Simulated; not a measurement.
# NaClO₃: crystal structure

NaClO₃, trigonal, space group R3m (No. 160), with a = 5.269 Å and c = 8.263 Å. The picture shows the structure after relaxing cell and atoms with LDA.

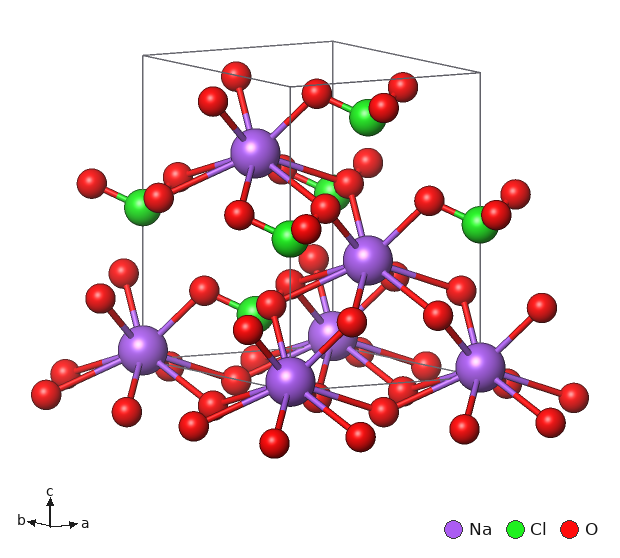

Thin lines mark the conventional cell. Atoms beyond the cell are drawn where they complete the neighbours of those inside.

## Exercises

1. How many O atoms surround each Na, and how far away?
2. How many O atoms surround each Cl, and how far away?

## Answers

1. Nine O, three at 2.38 Å and six at 2.84 Å.
2. Three O, 1.50 Å away.

The structure was constructed for the calculation and doesn't come from an experiment.

Cost of the run (cell relaxation, LDA, NaClO3, 5 atoms, k-mesh 6×6×6, cutoff 420 eV): 12 s of wall time on 8 threads of Arm Neoverse V2, shared host.
